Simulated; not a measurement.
**SiH3I (SMILES [SiH3]I): a chain of runs**

Aim: a point of an energy scan (HF/6-311G**), then a point of an energy scan (HF/6-311G**), then a point of an energy scan (HF/6-311G**), then a point of an energy scan (HF/6-311G**), then a point of an energy scan (UHF/6-311G**), then a point of an energy scan (UHF/6-311G**) of SiH3I. 

The results are computed with an electronic-structure code.

4 further runs of the same task are left out: 4 for a known fault of the program.

## (1) The system as given

SiH3I has 5 atoms, charge 0, and is taken as a singlet. As SMILES, `[SiH3]I`. The shape is that of a PBE0-D4/def2-TZVP optimisation.

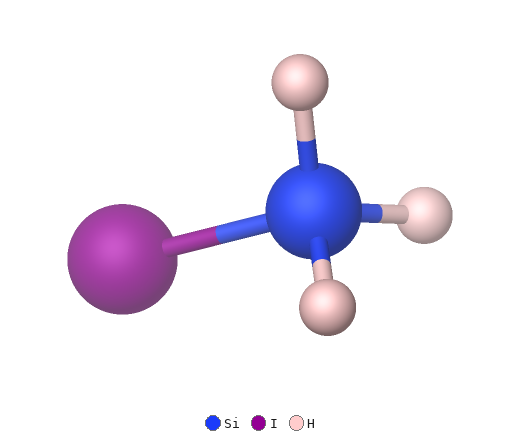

The structure, seen from a chosen angle (silicon blue, iodine purple, hydrogen pink).

## (2) A point of an energy scan at HF/6-311G(d,p) (Cartesian d past Ne, held atoms (4, 1), held distance 1.481 angstrom) (run 1)

Input file run.yaml:

```yaml
basis:
  gaussian: {orbitals: 6-311G_st__st_.json}
crystal:
  periodic: [false, false, false]
  atoms:
    - symbol: Si
      position_ang: [-0.165600, 0.069300, -0.077300]
    - symbol: I
      position_ang: [1.907700, -0.923300, 0.737800]
    - symbol: H
      position_ang: [-1.144400, 0.089000, 1.033900]
    - symbol: H
      position_ang: [-0.671300, -0.755700, -1.198400]
    - symbol: H
      position_ang: [0.123500, 1.447000, -0.537300]
hamiltonian: {xc: hf}
relax: {max_steps: 60, constraints: [{distance: [3, 0], at: 1.481}]}
```

The basis set 6-311G** is read from a file made from the Basis Set Exchange's data (not shown).

The run is started by

```
dft run run.yaml --threads 1 --pin off --max-ram 2610MiB --events-out events.jsonl --progress --plain --runs-dir runs
```

The program printed, cut to the lines that bear on the results:

```text
Warning: RAYON_NUM_THREADS=1 ignored (pool sized by the plan → 1); use --threads N
[...]
Functional definition: HF
  name "HF"
[...]
983 factors; integrals over basis functions are off by at most 1.9e-4 eV
[...]
mean field -196126.96785775 eV, -7207.5331291387 hartree, gradient 4.1e-5 eV, S^2 0.000000; 0 other end points of the search recorded, 0 dependent functions left out
[...]
reference -196126.96785775 eV, -7207.5331291387 hartree; 35, 35 occupied and 72, 72 virtual orbitals, 983 factors
relax step   1: F+E_penalty+E_count = -196126.96785775 eV  Δ(F+E_penalty+E_count) = +0.000e0 eV  max|allowed force component| = 6.138e-1 eV/Å  Δτ_max = 0.0000 Å  (35 SCF iters, accepted)
[...]
relax step   3: F+E_penalty+E_count = -196126.98443007 eV  Δ(F+E_penalty+E_count) = -6.571e-3 eV  max|allowed force component| = 6.163e-2 eV/Å  Δτ_max = 0.0333 Å  (27 SCF iters, accepted)
[...]
relax step   4: F+E_penalty+E_count = -196126.98479803 eV  Δ(F+E_penalty+E_count) = -3.680e-4 eV  max|allowed force component| = 6.258e-3 eV/Å  Δτ_max = 0.0047 Å  (26 SCF iters, accepted)
  distance H 3 - Si 0 held at 1.481000 Å   reaction = +2.3881e-1 eV/Å
983 factors; integrals over basis functions are off by at most 1.9e-4 eV
[...]
mean field -196126.98479803 eV, -7207.5337516825 hartree, gradient 1.9e-5 eV, S^2 0.000000; 1 other end points of the search recorded, 0 dependent functions left out
[...]
reference -196126.98479803 eV, -7207.5337516825 hartree; 35, 35 occupied and 72, 72 virtual orbitals, 983 factors
Total energy: -196126.98479803 eV, -7207.5337516825 hartree
Atom 0 at    -0.180914     0.078741    -0.081504 Å, force    -0.073758    -0.137090    -0.178015 eV/Å
Atom 1 at     1.933421    -0.934422     0.748960 Å, force    -0.002764     0.001516    -0.000920 eV/Å
Atom 2 at    -1.143389     0.092352     1.027866 Å, force    -0.000203     0.000189    -0.002753 eV/Å
Atom 3 at    -0.677144    -0.753694    -1.201401 Å, force     0.078782     0.137185     0.182142 eV/Å
Atom 4 at     0.117926     1.443322    -0.535222 Å, force    -0.002057    -0.001800    -0.000455 eV/Å
Dipole moment:    -0.363965     0.177060    -0.140664 e Å
```

Run time: 12 s. Hardware: 1 thread of Arm Neoverse V1, shared host; peak memory 0.21 GiB.

## (3) A point of an energy scan at HF/6-311G(d,p) (Cartesian d past Ne, held atoms (4, 1), held distance 1.629 angstrom) (run 2)

Input file job.yaml:

```yaml
basis:
  gaussian: {orbitals: 6-311G_st__st_.json}
crystal:
  periodic: [false, false, false]
  atoms:
    - symbol: Si
      position_ang: [-0.180914, 0.078741, -0.081504]
    - symbol: I
      position_ang: [1.933421, -0.934422, 0.748960]
    - symbol: H
      position_ang: [-1.143389, 0.092352, 1.027866]
    - symbol: H
      position_ang: [-0.677144, -0.753694, -1.201401]
    - symbol: H
      position_ang: [0.117926, 1.443322, -0.535222]
total_charge: 0
hamiltonian: {xc: hf}
relax: {max_steps: 60, constraints: [{distance: [3, 0], at: 1.629}]}
```

The basis set 6-311G** is read from a file made from the Basis Set Exchange's data (not shown).

The run is started by

```
dft run job.yaml --threads 1 --pin off --max-ram 2610MiB --events-out events.jsonl --progress --plain --runs-dir runs
```

The program printed, cut to the lines that bear on the results:

```text
Warning: RAYON_NUM_THREADS=1 ignored (pool sized by the plan → 1); use --threads N
[...]
[... 2 set-up lines as earlier in the session ...]
[...]
983 factors; integrals over basis functions are off by at most 3.3e-4 eV
[...]
mean field -196126.75141949 eV, -7207.5251751793 hartree, gradient 4.6e-5 eV, S^2 0.000000; 0 other end points of the search recorded, 0 dependent functions left out
[...]
reference -196126.75141949 eV, -7207.5251751793 hartree; 35, 35 occupied and 72, 72 virtual orbitals, 983 factors
relax step   1: F+E_penalty+E_count = -196126.75141949 eV  Δ(F+E_penalty+E_count) = +0.000e0 eV  max|allowed force component| = 5.134e-1 eV/Å  Δτ_max = 0.0000 Å  (36 SCF iters, accepted)
[...]
relax step   4: F+E_penalty+E_count = -196126.77750999 eV  Δ(F+E_penalty+E_count) = -9.646e-5 eV  max|allowed force component| = 1.998e-2 eV/Å  Δτ_max = 0.0051 Å  (27 SCF iters, accepted)
[...]
  distance H 3 - Si 0 held at 1.629000 Å   reaction = +2.3326e0 eV/Å
983 factors; integrals over basis functions are off by at most 3.5e-4 eV
mean field -196126.77753631 eV, -7207.5261349548 hartree, gradient 2.5e-5 eV, S^2 0.000000; 1 other end points of the search recorded, 0 dependent functions left out
[...]
reference -196126.77753631 eV, -7207.5261349548 hartree; 35, 35 occupied and 72, 72 virtual orbitals, 983 factors
Total energy: -196126.77753631 eV, -7207.5261349548 hartree
Atom 0 at    -0.165049     0.097042    -0.052884 Å, force    -0.801013    -1.296015    -1.766507 eV/Å
Atom 1 at     1.943615    -0.923184     0.766899 Å, force     0.000390    -0.000169     0.000168 eV/Å
Atom 2 at    -1.134277     0.103459     1.048718 Å, force     0.000283     0.000188    -0.000204 eV/Å
Atom 3 at    -0.724051    -0.808258    -1.286412 Å, force     0.800457     1.296237     1.766250 eV/Å
Atom 4 at     0.129662     1.457240    -0.517622 Å, force    -0.000117    -0.000241     0.000292 eV/Å
Dipole moment:    -0.324542     0.195915    -0.092556 e Å
```

Run time: 15 s. Hardware: 1 thread of Arm Neoverse V1, shared host; peak memory 0.21 GiB.

## (4) A point of an energy scan at HF/6-311G(d,p) (Cartesian d past Ne, held atoms (4, 1), held distance 1.7771 angstrom) (run 3)

Input file in.yaml:

```yaml
crystal:
  periodic: [false, false, false]
  atoms:
    - {symbol: Si, position_ang: [-0.165049, 0.097042, -0.052884]}
    - {symbol: I, position_ang: [1.943615, -0.923184, 0.766899]}
    - {symbol: H, position_ang: [-1.134277, 0.103459, 1.048718]}
    - {symbol: H, position_ang: [-0.724051, -0.808258, -1.286412]}
    - {symbol: H, position_ang: [0.129662, 1.457240, -0.517622]}
basis:
  gaussian:
    orbitals: 6-311G_st__st_.json
hamiltonian:
  xc: hf
relax:
  max_steps: 60
  constraints: [{distance: [3, 0], at: 1.7771}]
```

The basis set 6-311G** is read from a file made from the Basis Set Exchange's data (not shown).

The run is started by

```
dft run in.yaml --threads 1 --pin off --max-ram 2610MiB --events-out events.jsonl --progress --plain --runs-dir runs
```

The program printed, cut to the lines that bear on the results:

```text
Warning: RAYON_NUM_THREADS=1 ignored (pool sized by the plan → 1); use --threads N
[...]
[... 2 set-up lines as earlier in the session ...]
[...]
982 factors; integrals over basis functions are off by at most 3.5e-4 eV
[...]
mean field -196126.32081694 eV, -7207.5093508275 hartree, gradient 4.8e-5 eV, S^2 0.000000; 0 other end points of the search recorded, 0 dependent functions left out
[...]
reference -196126.32081694 eV, -7207.5093508275 hartree; 35, 35 occupied and 72, 72 virtual orbitals, 982 factors
relax step   1: F+E_penalty+E_count = -196126.32081694 eV  Δ(F+E_penalty+E_count) = +0.000e0 eV  max|allowed force component| = 4.935e-1 eV/Å  Δτ_max = 0.0000 Å  (36 SCF iters, accepted)
[...]
relax step   4: F+E_penalty+E_count = -196126.34519525 eV  Δ(F+E_penalty+E_count) = -1.354e-4 eV  max|allowed force component| = 3.068e-2 eV/Å  Δτ_max = 0.0067 Å  (27 SCF iters, accepted)
[...]
  distance H 3 - Si 0 held at 1.777100 Å   reaction = +3.3752e0 eV/Å
982 factors; integrals over basis functions are off by at most 3.6e-4 eV
mean field -196126.34525050 eV, -7207.5102487445 hartree, gradient 1.3e-5 eV, S^2 0.000000; 1 other end points of the search recorded, 0 dependent functions left out
[...]
reference -196126.34525050 eV, -7207.5102487445 hartree; 35, 35 occupied and 72, 72 virtual orbitals, 982 factors
Total energy: -196126.34525050 eV, -7207.5102487445 hartree
Atom 0 at    -0.148641     0.115483    -0.023704 Å, force    -1.182683    -1.856396    -2.558828 eV/Å
Atom 1 at     1.954154    -0.912165     0.784927 Å, force     0.000926    -0.000520     0.000297 eV/Å
Atom 2 at    -1.125691     0.114084     1.069177 Å, force    -0.000646    -0.000332     0.000537 eV/Å
Atom 3 at    -0.771095    -0.862099    -1.370911 Å, force     1.182145     1.856611     2.558579 eV/Å
Atom 4 at     0.141173     1.470997    -0.500790 Å, force     0.000259     0.000638    -0.000585 eV/Å
Dipole moment:    -0.280269     0.218187    -0.037581 e Å
```

It took 15 s on 1 thread of Arm Neoverse V1, shared host; peak memory 0.21 GiB.

## (5) A point of an energy scan at HF/6-311G(d,p) (Cartesian d past Ne, held atoms (4, 1), held distance 1.9993 angstrom) (run 4)

Input file molecule.yaml:

```yaml
crystal:
  periodic: [false, false, false]
  atoms:
    - symbol: Si
      position_ang: [-0.148641, 0.115483, -0.023704]
    - symbol: I
      position_ang: [1.954154, -0.912165, 0.784927]
    - symbol: H
      position_ang: [-1.125691, 0.114084, 1.069177]
    - symbol: H
      position_ang: [-0.771095, -0.862099, -1.370911]
    - symbol: H
      position_ang: [0.141173, 1.470997, -0.500790]
basis:
  gaussian: {orbitals: 6-311G_st__st_.json}
relax: {max_steps: 60, constraints: [{distance: [3, 0], at: 1.9993}]}
total_charge: 0
hamiltonian: {xc: hf}
```

The basis set 6-311G** is read from a file made from the Basis Set Exchange's data (not shown).

The run is started by

```
dft run molecule.yaml --threads 1 --pin off --max-ram 2610MiB --events-out events.jsonl --progress --plain --runs-dir runs
```

The program printed, cut to the lines that bear on the results:

```text
Warning: RAYON_NUM_THREADS=1 ignored (pool sized by the plan → 1); use --threads N
[...]
[... 2 set-up lines as earlier in the session ...]
[...]
982 factors; integrals over basis functions are off by at most 3.6e-4 eV
[...]
mean field -196125.47300603 eV, -7207.4781943512 hartree, gradient 4.9e-5 eV, S^2 0.000000; 0 other end points of the search recorded, 0 dependent functions left out
[...]
reference -196125.47300603 eV, -7207.4781943512 hartree; 35, 35 occupied and 72, 72 virtual orbitals, 982 factors
relax step   1: F+E_penalty+E_count = -196125.47300603 eV  Δ(F+E_penalty+E_count) = +0.000e0 eV  max|allowed force component| = 6.941e-1 eV/Å  Δτ_max = 0.0000 Å  (36 SCF iters, accepted)
[...]
relax step   5: F+E_penalty+E_count = -196125.52163866 eV  Δ(F+E_penalty+E_count) = -2.582e-4 eV  max|allowed force component| = 1.903e-2 eV/Å  Δτ_max = 0.0072 Å  (27 SCF iters, accepted)
[...]
  distance H 3 - Si 0 held at 1.999300 Å   reaction = +3.8874e0 eV/Å
982 factors; integrals over basis functions are off by at most 3.8e-4 eV
[...]
mean field -196125.52170452 eV, -7207.4799839878 hartree, gradient 1.6e-5 eV, S^2 0.000000; 1 other end points of the search recorded, 0 dependent functions left out
[...]
reference -196125.52170452 eV, -7207.4799839878 hartree; 35, 35 occupied and 72, 72 virtual orbitals, 982 factors
Total energy: -196125.52170452 eV, -7207.4799839878 hartree
Atom 0 at    -0.122662     0.143425     0.021408 Å, force    -1.398892    -2.108415    -2.951115 eV/Å
Atom 1 at     1.970721    -0.896250     0.812051 Å, force     0.000359     0.000139     0.000409 eV/Å
Atom 2 at    -1.114124     0.129047     1.098875 Å, force     0.000093    -0.000748     0.000126 eV/Å
Atom 3 at    -0.841777    -0.941239    -1.496346 Å, force     1.397878     2.109270     2.951035 eV/Å
Atom 4 at     0.157742     1.491317    -0.477289 Å, force     0.000562    -0.000246    -0.000455 eV/Å
Dipole moment:    -0.204188     0.257719     0.057978 e Å
```

It took 17 s on 1 thread of Arm Neoverse V1, shared host; peak memory 0.21 GiB.

## (6) A point of an energy scan at UHF/6-311G(d,p) (Cartesian d past Ne, held atoms (4, 1), held distance 2.2214 angstrom) (run 5)

Input file input.yaml:

```yaml
crystal:
  periodic: [false, false, false]
  atoms:
    - symbol: Si
      position_ang: [-0.122662, 0.143425, 0.021408]
    - symbol: I
      position_ang: [1.970721, -0.896250, 0.812051]
    - symbol: H
      position_ang: [-1.114124, 0.129047, 1.098875]
    - symbol: H
      position_ang: [-0.841777, -0.941239, -1.496346]
    - symbol: H
      position_ang: [0.157742, 1.491317, -0.477289]
basis:
  gaussian: {orbitals: 6-311G_st__st_.json}
magnetization: {spin_polarized: true}
hamiltonian: {xc: hf}
relax: {max_steps: 60, constraints: [{distance: [3, 0], at: 2.2214}]}
```

The basis set 6-311G** is read from a file made from the Basis Set Exchange's data (not shown).

The run is started by

```
dft run input.yaml --threads 1 --pin off --max-ram 2610MiB --events-out events.jsonl --progress --plain --runs-dir runs
```

The program printed, cut to the lines that bear on the results:

```text
Warning: RAYON_NUM_THREADS=1 ignored (pool sized by the plan → 1); use --threads N
[...]
[... 2 set-up lines as earlier in the session ...]
[...]
980 factors; integrals over basis functions are off by at most 3.7e-4 eV
[...]
mean field -196124.65075299 eV, -7207.4479771096 hartree, gradient 3.9e-5 eV, S^2 0.196522; 1 other end points of the search recorded, 0 dependent functions left out
[...]
reference -196124.65075299 eV, -7207.4479771096 hartree; 35, 35 occupied and 72, 72 virtual orbitals, 980 factors
relax step   1: F+E_penalty+E_count = -196124.65075299 eV  Δ(F+E_penalty+E_count) = +0.000e0 eV  max|allowed force component| = 6.816e-1 eV/Å  Δτ_max = 0.0000 Å  (90 SCF iters, accepted)
[...]
relax step   4: F+E_penalty+E_count = -196124.70642203 eV  Δ(F+E_penalty+E_count) = -1.026e-3 eV  max|allowed force component| = 7.965e-2 eV/Å  Δτ_max = 0.0178 Å  (42 SCF iters, accepted)
[...]
  distance H 3 - Si 0 held at 2.221400 Å   reaction = +2.9158e0 eV/Å
980 factors; integrals over basis functions are off by at most 4.0e-4 eV
[...]
mean field -196124.70677370 eV, -7207.4500358325 hartree, gradient 2.0e-5 eV, S^2 0.231994; 3 other end points of the search recorded, 0 dependent functions left out
[...]
reference -196124.70677370 eV, -7207.4500358325 hartree; 35, 35 occupied and 72, 72 virtual orbitals, 980 factors
Total energy: -196124.70677370 eV, -7207.4500358325 hartree
Atom 0 at    -0.099205     0.165808     0.059684 Å, force    -1.079227    -1.556111    -2.215839 eV/Å
Atom 1 at     1.991566    -0.877616     0.844977 Å, force     0.000966    -0.000744     0.000141 eV/Å
Atom 2 at    -1.098917     0.148078     1.130806 Å, force     0.001431    -0.001177    -0.001203 eV/Å
Atom 3 at    -0.918653    -1.022630    -1.628729 Å, force     1.076302     1.560169     2.216977 eV/Å
Atom 4 at     0.175109     1.512660    -0.448039 Å, force     0.000528    -0.002138    -0.000077 eV/Å
Dipole moment:    -0.183306     0.261291     0.077919 e Å
```

It took 35 s on 1 thread of Arm Neoverse V1, shared host; peak memory 0.34 GiB.

## (7) A point of an energy scan at UHF/6-311G(d,p) (Cartesian d past Ne, held atoms (4, 1), held distance 2.5176 angstrom) (run 6)

Input file input.yaml:

```yaml
basis:
  gaussian: {orbitals: 6-311G_st__st_.json}
crystal:
  periodic: [false, false, false]
  atoms:
    - {symbol: Si, position_ang: [-0.099205, 0.165808, 0.059684]}
    - {symbol: I, position_ang: [1.991566, -0.877616, 0.844977]}
    - {symbol: H, position_ang: [-1.098917, 0.148078, 1.130806]}
    - {symbol: H, position_ang: [-0.918653, -1.022630, -1.628729]}
    - {symbol: H, position_ang: [0.175109, 1.512660, -0.448039]}
hamiltonian: {xc: hf}
magnetization: {spin_polarized: true}
relax: {max_steps: 60, constraints: [{distance: [3, 0], at: 2.5176}]}
```

The basis set 6-311G** is read from a file made from the Basis Set Exchange's data (not shown).

The run is started by

```
dft run input.yaml --threads 1 --pin off --max-ram 2610MiB --events-out events.jsonl --progress --plain --runs-dir runs
```

The program printed, cut to the lines that bear on the results:

```text
Warning: RAYON_NUM_THREADS=1 ignored (pool sized by the plan → 1); use --threads N
[...]
[... 2 set-up lines as earlier in the session ...]
[...]
978 factors; integrals over basis functions are off by at most 2.4e-4 eV
[...]
mean field -196124.01184388 eV, -7207.4244976326 hartree, gradient 1.9e-5 eV, S^2 0.629405; 2 other end points of the search recorded, 0 dependent functions left out
[...]
reference -196124.01184388 eV, -7207.4244976326 hartree; 35, 35 occupied and 72, 72 virtual orbitals, 978 factors
relax step   1: F+E_penalty+E_count = -196124.01184388 eV  Δ(F+E_penalty+E_count) = +0.000e0 eV  max|allowed force component| = 8.825e-1 eV/Å  Δτ_max = 0.0000 Å  (106 SCF iters, accepted)
[...]
relax step   4: F+E_penalty+E_count = -196124.13376553 eV  Δ(F+E_penalty+E_count) = -2.891e-3 eV  max|allowed force component| = 6.632e-2 eV/Å  Δτ_max = 0.0237 Å  (34 SCF iters, accepted)
[...]
  distance H 3 - Si 0 held at 2.517600 Å   reaction = +1.1958e0 eV/Å
978 factors; integrals over basis functions are off by at most 2.5e-4 eV
[...]
mean field -196124.13402308 eV, -7207.4289876355 hartree, gradient 2.3e-5 eV, S^2 0.659683; 3 other end points of the search recorded, 0 dependent functions left out
[...]
reference -196124.13402308 eV, -7207.4289876355 hartree; 35, 35 occupied and 72, 72 virtual orbitals, 978 factors
Total energy: -196124.13402308 eV, -7207.4289876355 hartree
Atom 0 at    -0.074343     0.186443     0.097579 Å, force    -0.453849    -0.627117    -0.908246 eV/Å
Atom 1 at     2.024824    -0.846083     0.899069 Å, force    -0.002671     0.001134    -0.001176 eV/Å
Atom 2 at    -1.069897     0.180372     1.177952 Å, force     0.000493    -0.001811    -0.001273 eV/Å
Atom 3 at    -1.032000    -1.136374    -1.818499 Å, force     0.455606     0.629681     0.911879 eV/Å
Atom 4 at     0.201315     1.541942    -0.397402 Å, force     0.000422    -0.001887    -0.001184 eV/Å
Dipole moment:    -0.254803     0.208104    -0.025747 e Å
```

Wall time 32 s (1 thread of Arm Neoverse V1, shared host); peak memory 0.34 GiB.

## (8) Summary of results

```
                          quantity           value
  run 1, HF/6-311G**: total energy  -7207.53375 Eh
 run 1, HF/6-311G**: dipole moment          2.06 D
  run 2, HF/6-311G**: total energy  -7207.52613 Eh
 run 2, HF/6-311G**: dipole moment          1.87 D
  run 3, HF/6-311G**: total energy  -7207.51025 Eh
 run 3, HF/6-311G**: dipole moment          1.72 D
  run 4, HF/6-311G**: total energy  -7207.47998 Eh
 run 4, HF/6-311G**: dipole moment          1.60 D
 run 5, UHF/6-311G**: total energy  -7207.45004 Eh
run 5, UHF/6-311G**: dipole moment          1.58 D
         run 5, UHF/6-311G**: ⟨S²⟩           0.232
 run 6, UHF/6-311G**: total energy  -7207.42899 Eh
run 6, UHF/6-311G**: dipole moment          1.59 D
         run 6, UHF/6-311G**: ⟨S²⟩           0.660
```

In words: Mulliken charges (run 1, HF/6-311G**) run from -0.31 on I2 to +0.75 on Si1; they depend strongly on the basis. Relativity is left out (run 1, HF/6-311G**) although the molecule holds a heavy atom. Relativity is left out (run 2, HF/6-311G**) although the molecule holds a heavy atom. Mulliken charges (run 3, HF/6-311G**) run from -0.28 on I2 to +0.72 on Si1. Relativity is left out (run 3, HF/6-311G**) although the molecule holds a heavy atom. Relativity is left out (run 4, HF/6-311G**) although the molecule holds a heavy atom.
